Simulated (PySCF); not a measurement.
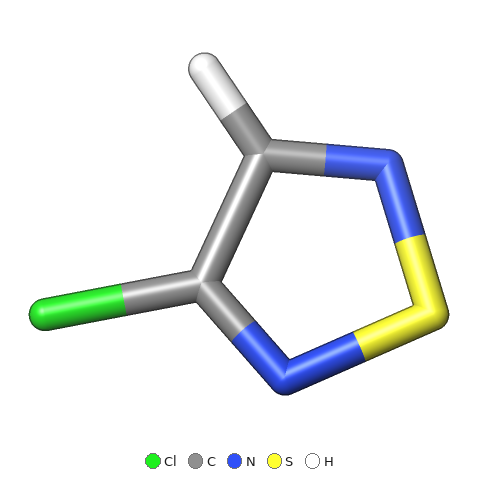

Geometry: a frame of a GFN2-xTB molecular-dynamics simulation, not a minimum. Method: PBE0/def2-SVPD, gas phase (PySCF 2.14.0). Excitations: vertical, linear response.

What does the calculation give?

The species is C₂HClN₂S (`Clc1cnsn1`).
- dipole moment: 1.03 D
- HOMO energy (Kohn–Sham orbital): −7.79 eV
- LUMO energy (Kohn–Sham orbital): −1.88 eV
- HOMO–LUMO gap: 5.91 eV
- mean static polarisability: 65.8 bohr³
- lowest vertical singlet excitation: 5.11 eV
- its oscillator strength: 0.041
- brightest of the 5 lowest singlets: 5.23 eV
- its oscillator strength: 0.11

The TDDFT PBE0/def2-SVPD run behind this (7 atoms in its input) took 10 s on one thread of Arm Neoverse V1, with a peak memory of 0.6 GiB. The host was shared with other jobs.
